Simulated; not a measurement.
**C2H6Se: single-point calculation**

C2H6Se, SMILES C[Se]C, computed with RPA (PBE)/def2-SVP, RKS.

A bond length was changed on purpose from its optimised value.

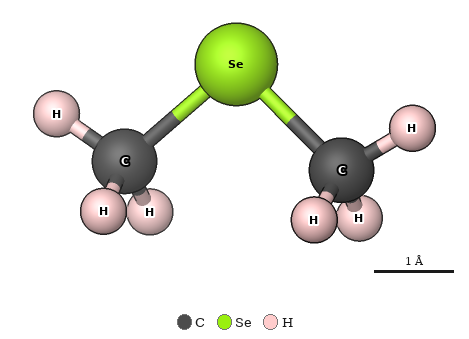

**Figure 1.** The structure (ball-and-stick view, seen at a tilt). Bond lengths as drawn: C–H 1.09 to 1.14 Å and C–Se 1.94 Å.

**Input file**
```yaml
crystal:
  periodic: [false, false, false]
  atoms:
    - symbol: C
      position_ang: [-0.579483, 0.717532, -1.119732]
    - symbol: Se
      position_ang: [1.152017, 0.618832, -0.249932]
    - symbol: C
      position_ang: [0.640617, -0.623668, 1.149668]
    - symbol: H
      position_ang: [-0.892600, -0.313800, -1.503200]
    - symbol: H
      position_ang: [-0.474483, 1.398432, -1.963732]
    - symbol: H
      position_ang: [-1.328083, 1.109832, -0.432132]
    - symbol: H
      position_ang: [-0.143283, -0.193068, 1.772068]
    - symbol: H
      position_ang: [0.306517, -1.566368, 0.717368]
    - symbol: H
      position_ang: [1.526417, -0.801068, 1.758568]
basis:
  gaussian:
    orbitals: def2-SVP
hamiltonian:
  xc: {name: PBE}
correlation:
  method: rpa
```

Hardware: 1 thread of Arm Neoverse V1, 24 GiB of memory available, shared host.

Command:
```bash
dft run molecule.yaml --threads 1 --pin off --max-ram 2610MiB --events-out events.jsonl --progress --plain --runs-dir runs
```

**The program's output**
```
Functional definition: PBE
  name "PBE"
  parameter kappa = 0.804
  parameter beta = 0.06672455060314922
  exchange = pbe_x(kappa = kappa, mu = beta*pi^2/3)
  correlation = pbe_c(beta = beta)
914 factors; integrals over basis functions are off by at most 1.2e-3 eV
mean field evaluation 1: about -67488.2491 eV, gradient 6.6e1 eV
mean field evaluation 2: about -67488.2489 eV, gradient 6.6e1 eV
mean field evaluation 4: about -67498.5291 eV, gradient 1.0e1 eV
mean field evaluation 8: about -67498.8171 eV, gradient 2.4e-1 eV
mean field evaluation 16: about -67498.8172 eV, gradient 4.9e-6 eV
mean field -67498.81724920 eV, -2480.5357815664 hartree, gradient 5.0e-6 eV, S^2 0.000000; 0 other end points of the search recorded, 0 dependent functions left out
11 core orbitals not correlated: weight in the atoms' cores, before any rotation towards them, 1.000 or more for the frozen orbitals, at most 0.000 for the correlated occupied ones
reference -67448.34782863 eV, -2478.6810645700 hartree; 15, 15 occupied and 64, 64 virtual orbitals, 914 factors
Total energy: -67471.55394375 eV, -2479.5338735710 hartree
```

**Key numbers**

| quantity | value |
| --- | --- |
| outcome | converged |
| total energy | −2479.533874 hartree |
| SCF energy | −2480.535783 hartree |
| correlation energy | −0.852809 hartree |
| basis functions | 90 |
| SCF solution under orbital rotations | stable |
| wall time | 4.5 s |
| peak memory | 0.14 GiB |
